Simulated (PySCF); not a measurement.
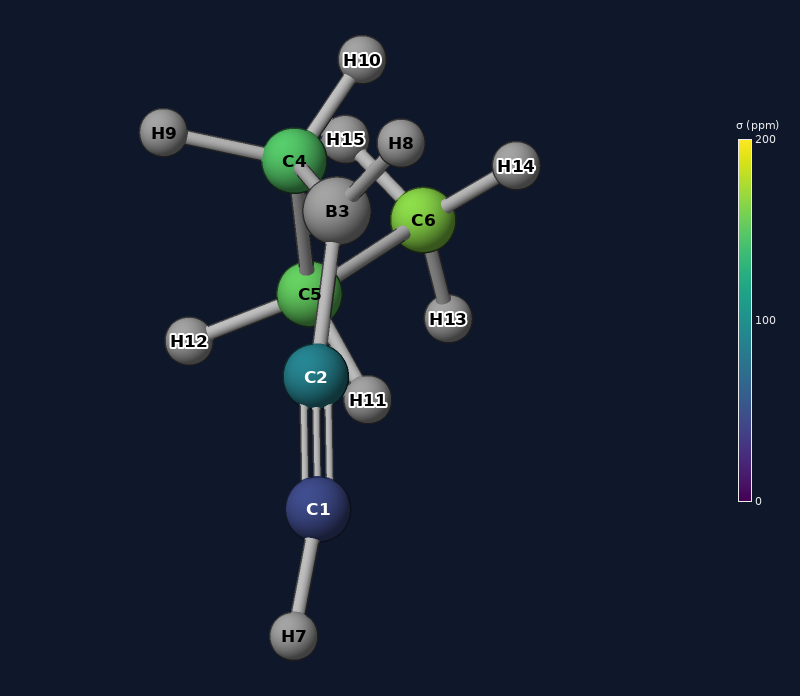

Atoms are coloured by their isotropic NMR shieldings (C only, the others grey). Geometry: a frame of a GFN2-xTB molecular-dynamics simulation, not a minimum. Method: GIAO PBE0/pcSseg-1 NMR shielding, non-relativistic, gas phase (PySCF 2.14.0).

### Which C atom is the most shielded (lowest chemical shift)?

C6 (164.7 ppm).

### Which C atom is the least shielded (highest chemical shift)?

C1 (45.0 ppm).

### How wide is the range of C shifts?

119.7 ppm.

Give the isotropic NMR shieldings of the C atoms atom by atom.

```tsv
atom	σ (ppm)
C1	45.0
C2	87.9
C4	146.5
C5	152.0
C6	164.7
```

Cost: the PBE0/pcSseg-1 NMR shielding run behind this (15 atoms in its input) needed 34 s (wall time) on one thread (processor not recorded).
